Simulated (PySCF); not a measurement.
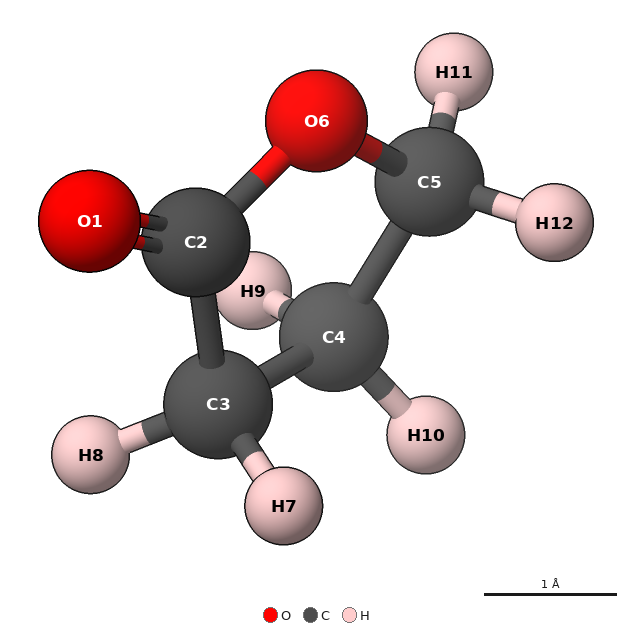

Atoms carry their numbers in the input. The geometry was computed by an optimisation with GFN2-xTB. No frequency run is at hand to confirm it as a minimum.

Estimate the angles O1–C2–C3, C2–C3–C4, C2–C3–H7, C3–C2–O6, C3–C4–C5, C4–C3–H7, C4–C3–H8, C4–C5–H11, C4–C5–H12, C5–C4–H9, C5–C4–H10, O6–C5–H11.

| angle | degrees |
| --- | --- |
| O1–C2–C3 | 127.2 |
| C2–C3–C4 | 103.1 |
| C2–C3–H7 | 107.8 |
| C3–C2–O6 | 109.7 |
| C3–C4–C5 | 102.1 |
| C4–C3–H7 | 112.2 |
| C4–C3–H8 | 114.5 |
| C4–C5–H11 | 113.5 |
| C4–C5–H12 | 111.7 |
| C5–C4–H9 | 110.2 |
| C5–C4–H10 | 111.7 |
| O6–C5–H11 | 108.0 |

Time and hardware: the TDDFT wB97X-D/def2-SVPD run behind this (12 atoms in its input) needed 18 s (wall time) on one thread (processor not recorded).
